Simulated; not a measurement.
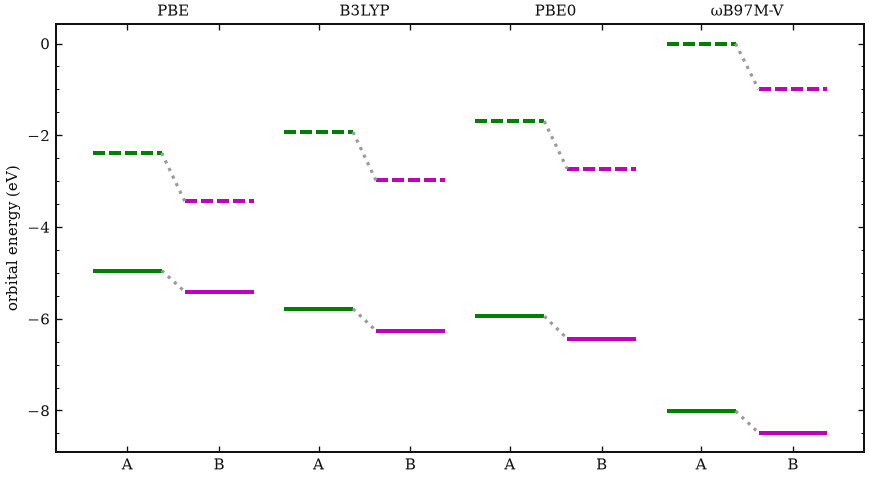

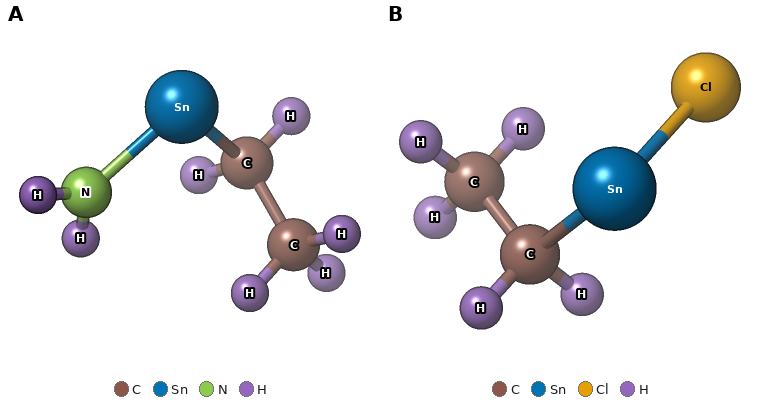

One change: A, C₂H₇NSn (SMILES C[CH2][Sn][NH2]), becomes B, C₂H₅ClSn (SMILES C[CH2][Sn][Cl]). NH₂ on Sn is replaced by Cl. HOMO (solid) and LUMO (dashed) computed in def2-TZVPP at PBE0-D4/def2-TZVP geometries, both minima by their frequencies, gas phase.

Question: What does the change do to HOMO and LUMO?

Answer: PBE: the HOMO falls by 0.46 eV, the LUMO falls by 1.05 eV, and the separation goes from 2.56 to 1.97 eV. B3LYP: the HOMO falls by 0.48 eV, the LUMO falls by 1.05 eV, and the separation goes from 3.85 to 3.28 eV. PBE0: the HOMO falls by 0.49 eV, the LUMO falls by 1.04 eV, and the separation goes from 4.25 to 3.70 eV. ωB97M-V: the HOMO falls by 0.47 eV, the LUMO falls by 0.99 eV, and the separation goes from 8.01 to 7.49 eV.

Question: Do the functionals agree on the effect?

Answer: They agree on the direction for both levels; the HOMO shift lies between −0.49 and −0.46 eV and the LUMO shift between −1.05 and −0.99 eV, while the separations themselves differ by up to 5.5 eV between functionals.

Known limits of this run: core potentials past krypton; spin-orbit coupling is left out, and with Sn it can shift these values; one conformer of each flexible molecule.
